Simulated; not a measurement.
# Ag(100) / 5 layers LiF / Ag(100) under bias, part 2 of 2

Aim: the current through Ag(100) / 5 layers LiF / Ag(100) against voltage, with the density solved under bias.

unnamed code; plane-wave DFT, PBE+D3(BJ), PAW files; relaxation of a short slab with its lowest layers held; PAW set soft_1 (the session's first sound run).

So far. Step 2 (Relaxation of a short slab): The largest force component on a free atom ends at 0.012 eV/Å, under the tolerance of 0.03, after 6 steps.

## (3) The bias sweep

This step: plane-wave DFT, PBE, PAW files; density and current solved under bias between two reservoirs (Landauer), middle relaxed in a short slab, bulk layers laid on; PAW set soft_1.

System of this step: Ag(100) / 5 layers LiF / Ag(100). The cell holds 35 atoms: 25 Ag, 5 F and 5 Li. Cell: a = 2.889 Å, b = 2.889 Å, c = 74.288 Å, α = 90.0°, β = 90.0°, γ = 90.0°. It derives from LiF and Ag. Regions: left lead, 13 atoms (13 Ag); barrier, 10 atoms (5 F and 5 Li); right lead, 12 atoms (12 Ag). Vacuum lies along c.

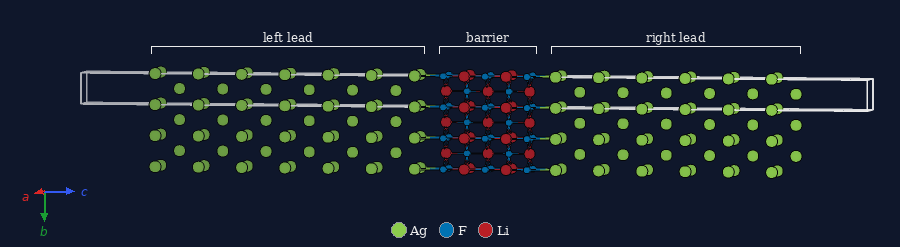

The cell of this step (silver green, fluorine blue, lithium red). 1×3×1 cells are drawn. Some periodic images of atoms are drawn too.

Input file input.yaml:

```yaml
crystal:
  lattice:
    - [2.8893797293, 0.0, 0.0]
    - [0.0, 2.8893797293, 0.0]
    - [0.0, 0.0, 74.2884732971]
  atoms:
    - { symbol: Ag, position: [0.0, 0.0, 0.0942272696] }
    - { symbol: Ag, position: [0.5, 0.5, 0.1217295174] }
    - { symbol: Ag, position: [0.0, 0.0, 0.1492317651] }
    - { symbol: Ag, position: [0.5, 0.5, 0.1767340129] }
    - { symbol: Ag, position: [0.0, 0.0, 0.2042362607] }
    - { symbol: Ag, position: [0.5, 0.5, 0.2317385085] }
    - { symbol: Ag, position: [0.0, 0.0, 0.2592407563] }
    - { symbol: Ag, position: [0.5, 0.5, 0.2867430041] }
    - { symbol: Ag, position: [0.0, 0.0, 0.3142452518] }
    - { symbol: Ag, position: [0.5, 0.5, 0.3417474996] }
    - { symbol: Ag, position: [0.0, 0.0, 0.3692497474] }
    - { symbol: Ag, position: [0.5, 0.5, 0.3968960312] }
    - { symbol: Ag, position: [0.0, 0.0, 0.4241120309] }
    - { symbol: F, position: [0.0, 0.0, 0.4605511693] }
    - { symbol: Li, position: [0.5, 0.5, 0.4606629887] }
    - { symbol: F, position: [0.5, 0.5, 0.4872064713] }
    - { symbol: Li, position: [0.0, 0.0, 0.487209288] }
    - { symbol: F, position: [0.0, 0.0, 0.5138393536] }
    - { symbol: Li, position: [0.5, 0.5, 0.5138238353] }
    - { symbol: F, position: [0.5, 0.5, 0.5404524213] }
    - { symbol: Li, position: [0.0, 0.0, 0.5404286379] }
    - { symbol: F, position: [0.0, 0.0, 0.5670792236] }
    - { symbol: Li, position: [0.5, 0.5, 0.566947087] }
    - { symbol: Ag, position: [0.0, 0.0, 0.6035307355] }
    - { symbol: Ag, position: [0.5, 0.5, 0.6307502526] }
    - { symbol: Ag, position: [0.0, 0.0, 0.6582525004] }
    - { symbol: Ag, position: [0.5, 0.5, 0.6857547482] }
    - { symbol: Ag, position: [0.0, 0.0, 0.7132569959] }
    - { symbol: Ag, position: [0.5, 0.5, 0.7407592437] }
    - { symbol: Ag, position: [0.0, 0.0, 0.7682614915] }
    - { symbol: Ag, position: [0.5, 0.5, 0.7957637393] }
    - { symbol: Ag, position: [0.0, 0.0, 0.8232659871] }
    - { symbol: Ag, position: [0.5, 0.5, 0.8507682349] }
    - { symbol: Ag, position: [0.0, 0.0, 0.8782704826] }
    - { symbol: Ag, position: [0.5, 0.5, 0.9057727304] }
kpoints:
  mp_grid: { grid: [7, 7, 1] }
hamiltonian:
  xc: pbe
  pseudopotentials: { kind: paw, paw: { folder: soft_1 } }
scf:
  occupations: { method: fermi_dirac, width: 0.1 }
  max_iter: 80
output:
  current_voltage:
    leads: [[4, 6], [29, 31]]
    bias: [0.25, 0.5, 1.0]
    kmesh: [18, 18]
    de: 0.036
    electrode_ends: [12, 23]
  write_potential: true
  write_density: true
  volumetric_format: npy
  elf: true
```

Started as:

```console
$ dft run input.yaml --threads 4 --pin off --max-ram 15360MiB --backend cpu --events-out ev --progress --plain --runs-dir out
```

Numbers of over 12 decimals in the logs are rounded to 6 here.

Output:

```text
[...]
Crystal: 35 atoms, lattice volume = 620.198 Å³
Basis set: ecut = 420 eV, 12045 PW (Γ)
Bands: 315, of which v1, the nominal top of the filled ones, is band 263 counted from 1 (262 counted from 0)
Symmetry: 8 space group operations
[...]
k-points: 10 of 49
[...]
SCF iter   1: F=—  HF=-194854.696066 eV  |F-HF|=—  |Δ(HF+E_count)|=         —  Δρ=7.28e-2  dr2=1.09e2  ethr=3.10e-3  ⟨swp⟩=6.0  Hψ=10878  notcnv=0  defer=133
[...]
SCF iter  12: F=-194844.438652 eV  HF=-194844.438652 eV  |F-HF|=2.04e-9  |Δ(HF+E_count)|=   3.16e-8  Δρ=1.87e-6  dr2=2.48e-8  ethr=1.90e-11  ⟨swp⟩=13.9  Hψ=14549  notcnv=0
SCF 1 converged in 12 iterations: F = -194844.438652 eV  dr2 = 2.48e-8
[...]
bias +0 V, iteration  1: dr2 7.07e-2 eV, mean Fermi level 11.8565 eV
bias +0 V, iteration  2: dr2 6.43e-3 eV, mean Fermi level 11.8521 eV
bias +0 V, iteration  3: dr2 4.05e-4 eV, mean Fermi level 11.8539 eV
bias +0 V, iteration  4: dr2 2.92e-5 eV, mean Fermi level 11.8538 eV
bias +0 V, iteration  5: dr2 3.74e-6 eV, mean Fermi level 11.8540 eV
bias +0 V, iteration  6: dr2 4.16e-7 eV, mean Fermi level 11.8540 eV
bias +0 V, iteration  7: dr2 1.98e-8 eV, mean Fermi level 11.8541 eV
bias +0.25 V, iteration  1: dr2 1.17e1 eV, mean Fermi level 11.8531 eV
bias +0.25 V, iteration  2: dr2 1.92e0 eV, mean Fermi level 11.8513 eV
bias +0.25 V, iteration  3: dr2 2.00e-2 eV, mean Fermi level 11.8505 eV
bias +0.25 V, iteration  4: dr2 2.86e-4 eV, mean Fermi level 11.8505 eV
bias +0.25 V, iteration  5: dr2 2.44e-5 eV, mean Fermi level 11.8504 eV
bias +0.25 V, iteration  6: dr2 2.95e-6 eV, mean Fermi level 11.8506 eV
bias +0.25 V, iteration  7: dr2 3.85e-7 eV, mean Fermi level 11.8505 eV
bias +0.25 V, iteration  8: dr2 2.89e-8 eV, mean Fermi level 11.8505 eV
bias +0.5 V, iteration  1: dr2 2.76e-6 eV, mean Fermi level 11.8470 eV
bias +0.5 V, iteration  2: dr2 1.10e-7 eV, mean Fermi level 11.8469 eV
bias +0.5 V, iteration  3: dr2 4.22e-8 eV, mean Fermi level 11.8469 eV
bias +1 V, iteration  1: dr2 9.11e-6 eV, mean Fermi level 11.8397 eV
bias +1 V, iteration  2: dr2 8.31e-7 eV, mean Fermi level 11.8398 eV
bias +1 V, iteration  3: dr2 2.98e-7 eV, mean Fermi level 11.8399 eV
bias +1 V, iteration  4: dr2 5.90e-8 eV, mean Fermi level 11.8399 eV
transmission: 263 of 2585 steps passed
transmission: 517 of 2585 steps passed
[...]
transmission: 2585 of 2585 steps passed
[...]
SCF converged after 12 iterations
Free energy (F): -194844.438652 eV
[...]
Internal energy: -194844.264558 eV  (E = F + TS)
E sigma→0 (E₀):  -194844.351605 eV
Entropy (-TS):   -0.174094 eV (-4.974 meV/atom)
Fermi energy:    11.850978 eV
[...]
--- Band table (eV; the first three rows and the last of 10) ---
  k-point 0: bands = [... 259 lower, 8.9873, 8.9873, 9.0275, 9.0275, 9.0493, 9.0493, 9.2421, 9.5194, ... 48 higher]
  k-point 1: bands = [... 259 lower, 8.9684, 8.9905, 8.9951, 9.0180, 9.2871, 9.5590, 10.0472, 10.3286, ... 48 higher]
  k-point 2: bands = [... 259 lower, 8.9429, 9.1306, 9.4767, 9.8538, 10.3172, 10.6889, 11.2707, 11.6094, ... 48 higher]
  k-point 9: bands = [... 259 lower, 14.0897, 14.4064, 14.4084, 14.4976, 14.6850, 14.9306, 15.0846, 15.0895, ... 48 higher]
--- Current–voltage curve ---
  leads      : [4, 6] from 7.00 to 27.43 and [29, 31] from 46.86 to 67.29 Å, reservoirs outside 20.00 and 54.29
  electrodes : end at 31.51 and 44.84 Å
  density    : 356 bands, filled at a thermal energy of 1.000e-1 eV; current at 300 K
  bias (V)   current (A)   every other point   every other energy   edges, levels   drop (V)   electrons moved   misfit (meV)   iterations
        +0      0.0000e0            0.0000e0             0.0000e0        0.0000e0     +0.000            0.00e0           68.4   7
     +0.25    1.6965e-12          1.5425e-12           1.6967e-12      1.8535e-15     +0.249           1.05e-3           67.7   8
      +0.5    3.3447e-12          3.0914e-12           3.3442e-12      1.0474e-16     +0.497           2.11e-3           67.0   3
        +1    6.7066e-12          6.2231e-12           6.7063e-12      2.7922e-16     +0.995           4.22e-3           65.8   4
  At 0 V the conductance is 6.8353e-12 S, 8.1874e7 S/m².
```

The job ended after 8.2 min (4 threads of Intel Xeon Platinum 8488C (Sapphire Rapids), shared host; peak memory 5.5 GiB; 31 min of CPU time).

In the SCF lines HF is the Harris–Foulkes energy and dr2 the Hartree energy of the density residual, in eV; the loop may stop once dr2 is under the threshold and the program's other checks hold. Hψ counts applications of the Hamiltonian.

This run has no spin polarisation although its electron count is odd.

Numbers from this step:

```yaml
free_energy: -194844.4387 eV
energy_at_zero_smearing: -194844.3516 eV
fermi_energy: 11.85 eV
conductance_at_0_v: 81874193 S/m²
conductance_at_0_v_per_cell: 8.82e-8 G₀
current_at_0p25_v: 1.70e-12 A
voltage_drop_at_0p25_v: 0.2486 V
current_at_0p5_v: 3.34e-12 A
voltage_drop_at_0p5_v: 0.4972 V
current_at_1_v: 6.71e-12 A
voltage_drop_at_1_v: 0.9946 V
cell_area: 8.349 Å²
i_v_at_the_lowest_positive_bias_per_cell: 8.76e-8 G₀
```

Cell area 8.349 Å². The current through one cell, I by bias:

```
bias (V)  current through one cell, I (pA)
   0.000                                 0
   0.250                              1.70
   0.500                              3.34
   1.000                              6.71
```

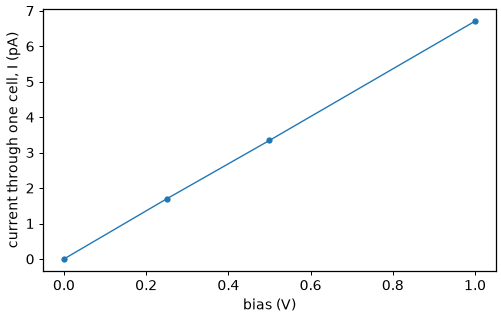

Current through one cell, I, plotted against bias.

Curves for up to five of the biases; the window between the two Fermi levels is ±V/2. The transmission per spin, zone mean by energy, zero at the mean Fermi level; read off at these points:

| energy (eV) | 0 V | 0.25 V | 0.5 V | 1 V |
| --- | --- | --- | --- | --- |
| -0.792 | - | - | - | 9.4e-8 |
| -0.648 | - | - | - | 9.0e-8 |
| -0.504 | - | - | 8.6e-8 | 7.3e-8 |
| -0.360 | - | 8.5e-8 | 9.0e-8 | 8.5e-8 |
| -0.216 | 8.6e-8 | 8.6e-8 | 8.4e-8 | 8.5e-8 |
| -0.072 | 8.8e-8 | 8.7e-8 | 8.6e-8 | 9.0e-8 |
| -0.036 | 8.8e-8 | 8.8e-8 | 8.6e-8 | 8.4e-8 |
| 0.000 | 8.6e-8 | 8.8e-8 | 8.6e-8 | 8.5e-8 |
| 0.072 | 8.9e-8 | 8.7e-8 | 8.7e-8 | 8.6e-8 |
| 0.180 | 9.0e-8 | 8.8e-8 | 8.8e-8 | 8.7e-8 |
| 0.216 | 9.0e-8 | 8.9e-8 | 8.9e-8 | 8.7e-8 |
| 0.360 | - | 9.2e-8 | 9.2e-8 | 9.1e-8 |
| 0.504 | - | - | 9.4e-8 | 9.1e-8 |
| 0.648 | - | - | - | 9.8e-8 |
| 0.792 | - | - | - | 1.0e-7 |

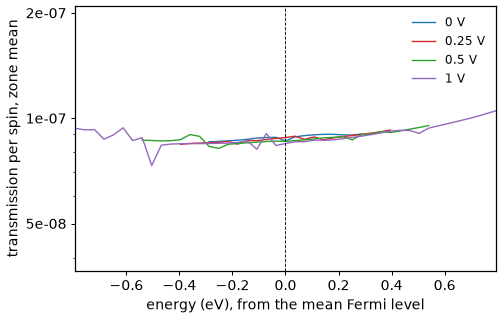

Transmission per spin, zone mean, plotted against energy.

Open channels of the leads at 0 V, zone mean against energy, zero at the Fermi level:

```
energy (eV)  channels left  channels right
     -0.288          0.892           0.892
     -0.252          0.904           0.904
     -0.216          0.904           0.904
     -0.180          0.904           0.904
     -0.144          0.904           0.904
     -0.108          0.904           0.904
     -0.072          0.892           0.904
     -0.036          0.904           0.904
      0.000          0.904           0.929
      0.036          0.929           0.929
      0.072          0.929           0.929
      0.108          0.954           0.954
      0.144          0.954           0.954
      0.180          0.954           0.954
      0.216          0.954           0.954
      0.252          0.941           0.929
      0.288          0.929           0.929
```

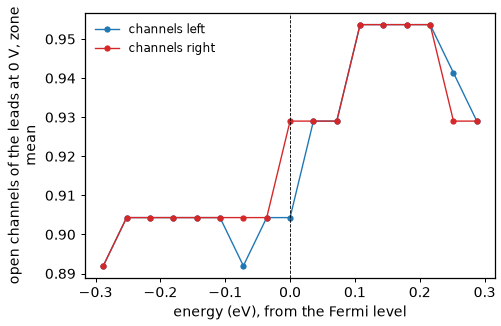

Open channels of the leads at 0 V, zone mean against energy.

Hartree potential energy less that at 0 V, planar mean against z:

```csv
z (Å),0.25 V (eV),0.5 V (eV),1 V (eV)
0,-0.00291,-0.00534,-0.0129
5,0.109,0.217,0.435
10,0.121,0.242,0.484
15,0.121,0.243,0.486
20,0.121,0.242,0.484
25,0.121,0.243,0.485
30,0.120,0.241,0.482
35,0.0696,0.139,0.279
40,-0.0460,-0.0922,-0.184
45,-0.128,-0.256,-0.511
50,-0.128,-0.257,-0.514
55,-0.127,-0.254,-0.508
60,-0.129,-0.257,-0.514
65,-0.129,-0.258,-0.515
70,-0.101,-0.201,-0.406
```

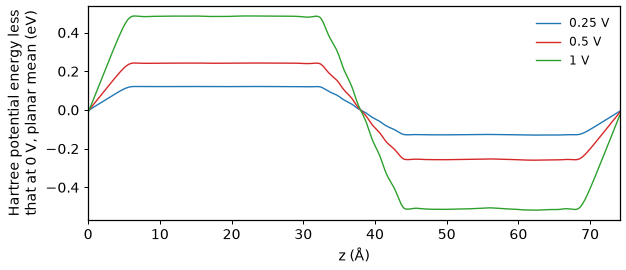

Hartree potential energy less that at 0 V, planar mean against z.

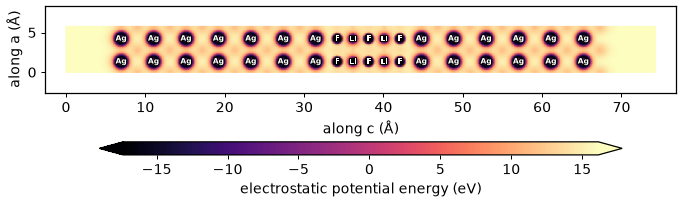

Electrostatic potential energy in the ca plane at fractional y = 0.000, with atoms of Ag and F and Li within 0.2 Å of it. With pseudopotentials it is smooth inside the atoms' cores, unlike the true potential. The map starts off the cell's origin, so that atoms lie inside it.

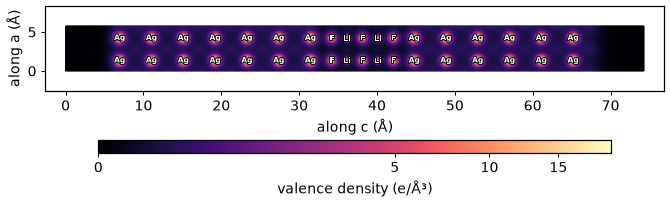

Valence density in the ca plane at fractional y = 0.000, with atoms of Ag and F and Li within 0.2 Å of it. It is the smooth field of the valence electrons, not physical close to the nuclei. The map starts off the cell's origin, so that atoms lie inside it. The colour scale is stretched toward low values.

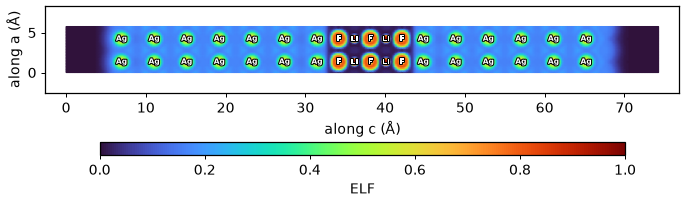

ELF in the ca plane at fractional y = 0.000, with atoms of Ag and F and Li within 0.2 Å of it. It is the smooth field of the valence electrons, not physical close to the nuclei. The map starts off the cell's origin, so that atoms lie inside it.

The biased cycles converged, and the potential of a lead differs from one period to the next by at most 68 meV, more than the few hundredths of an eV wanted.

By hand: at 1 V the transmission averages 8.7e-8 per spin between −V/2 and V/2, so I ≈ G0 T V = 7.748×10⁻⁵ S × 8.7e-8 × 1 V = 6.7e-12 A, against 6.7e-12 A from the program's sum.

## (4) Differences of the sweep

This step: plane-wave DFT, PBE, PAW files; density and current solved under bias between two reservoirs (Landauer), differences of the sweep; PAW set soft_1.

Table of dI/dV by differences by bias:

| bias (V) | dI/dV by differences (G0 a cell) |
| --- | --- |
| 0.125 | 8.8e-8 |
| 0.375 | 8.5e-8 |
| 0.750 | 8.7e-8 |

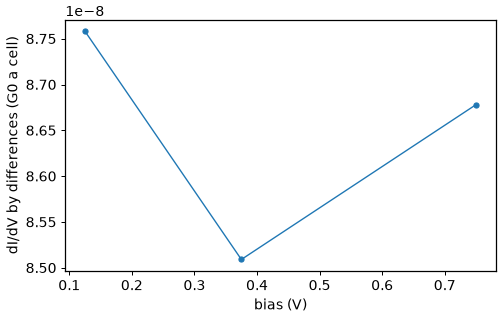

dI/dV by differences against bias.

## (5) Results

| Quantity | Value |
| --- | --- |
| conductance at 0 V | 8.2e7 S/m² |
| current density at 0.25 V | 20320800 A/m² |
| current density at 0.5 V | 40063600 A/m² |
| current density at 1 V | 80333200 A/m² |
| voltage drop at 1 V | 0.995 V |

What this shows: The junction passes 8.0e7 A/m² at 1 V and has a conductance of 8.2e7 S/m² at 0 V. With 8.8e-8 G0 per surface cell the junction is in the tunnelling regime. 99.5 % of the bias falls between the cuts in the two leads at 1 V, the rest at the reservoirs. I/V changes by a factor of 0.99 from 0.25 to 1 V: the curve is close to ohmic. The leads' potential fails to repeat by up to 68 meV, more than the few hundredths of an eV wanted. On every other k-point the current differs by up to 9.1 % (at 0.25 V), a sign, though no proof, that the mesh serves. A semilocal functional makes the barrier's gap too small, which is expected to leave the current too high. The LiF is strained by 1.5 % in plane.

[Logs are printed without paths, hosts, clocks, repeated set-up lines and the standing remarks that a program may print on its own settings, such as how far it seeks lower states.]

[Hosts, paths, dates, database ids (printed as entryN), source tags and the programs' standing remarks are cut or masked in the printed files.]
